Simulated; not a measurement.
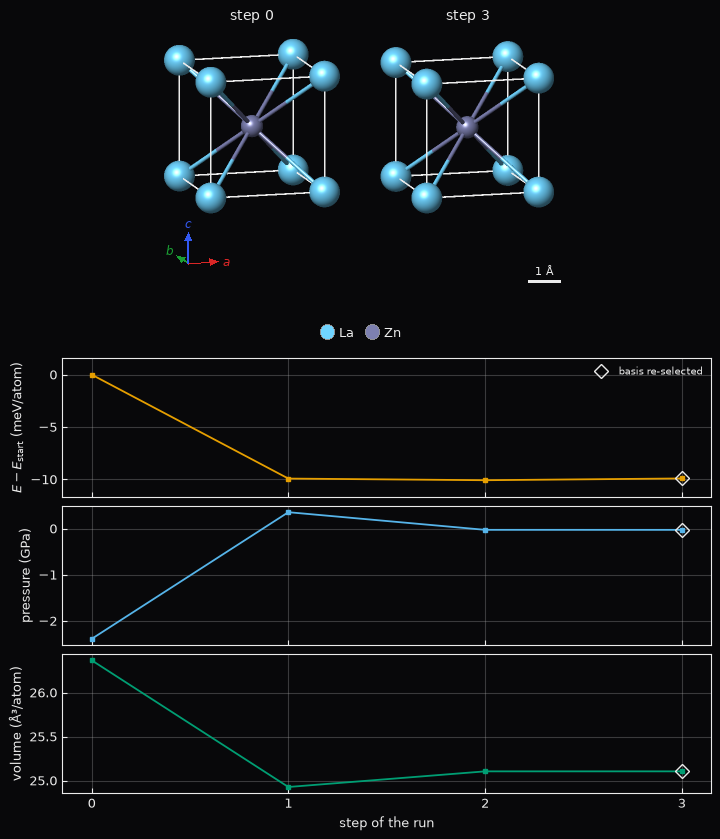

First and last geometry of a relaxation of solid LaZn (a generated structure, set up in Pm-3m), with the history of the run. The picture is a ball-and-stick view of the cell of the calculation, seen slightly off an axis.

These are results of DFT PBEsol, scalar-relativistic, plane waves, PAW, not measurements. Settings: plane-wave cutoff 420 eV; k-point mesh 12 × 12 × 12; occupations gaussian; smearing width 0.1 eV; no spin polarisation; cell and atoms relaxed; force threshold 0.005 eV/Å; at most 80 steps.

What do the curves and the structures tell?

It converged. After 2 accepted moves (3 points after the start) the energy has fallen by 9.9 meV per atom. All forces vanish by symmetry, so only the cell relaxes. The pressure goes from −2.39 to −0.03 GPa. The SCF was repeated once at an unchanged geometry on a basis and grid sized afresh for the cell, which shifted the energy by 0.2 meV per atom at most. The atoms keep their places relative to the cell (all moves are under 0.005 Å). The drawn cell changes as follows: a = b = c 3.750 → 3.689 Å (−1.6 %); the volume changes by −4.8 %. Among the contacts that change: La–Zn 3.248 → 3.195 Å. The space group stays Pm-3m (No. 221). The run took 6.3 s on 4 threads of Arm Neoverse V1 (shared host), peak memory 0.43 GiB.
